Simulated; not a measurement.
# Band structure of 1T-SrBr₂ monolayer

1T-SrBr₂ monolayer, with a = 4.531 Å in the plane. These bands were taken from a PBE calculation by the program (a plane-wave cutoff of 420 eV and 12 × 12 × 1 k-points). Zero is the top of the valence band.

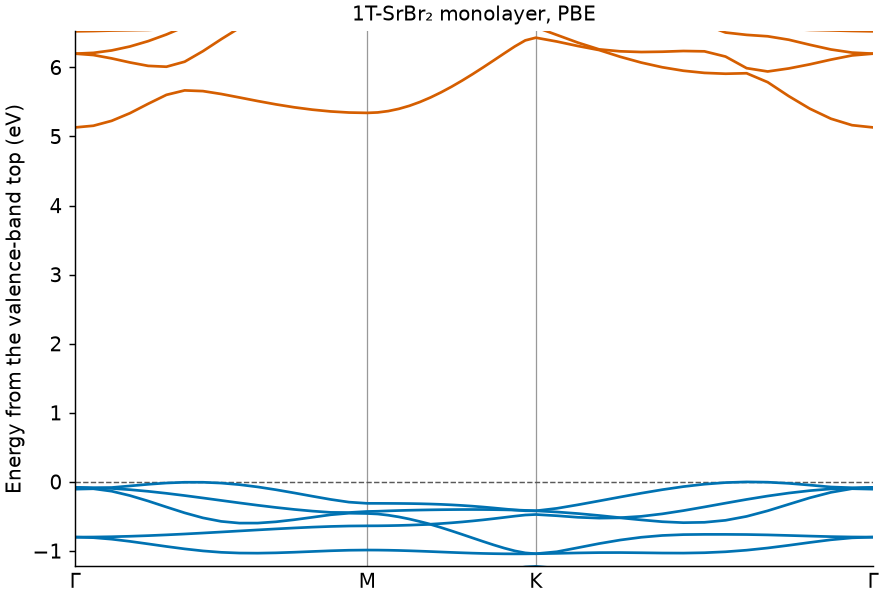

**Where on the path is the highest filled state?** Between Γ and K (about 37 % of the way from Γ). Another maximum, between Γ and M (about 37 % of the way from Γ), lies only 5 meV lower.

**Where is the bottom of the conduction band?** At Γ.

**Is the gap on this path direct, and how large is it?** Indirect, 5.13 eV; the smallest vertical gap is 5.21 eV.

PBE as a rule gives too small a gap, so the measured one is probably larger. The run leaves out spin–orbit coupling, which splits some of these bands by up to a few tenths of an eV.

Measured cost: 7.1 s on 2 threads of Intel Xeon Platinum 8559C (Emerald Rapids), shared host (SCF, bands and DOS, PBE-D3(BJ), SrBr2, 3 atoms, k-mesh 12×12×1, cutoff 420 eV).
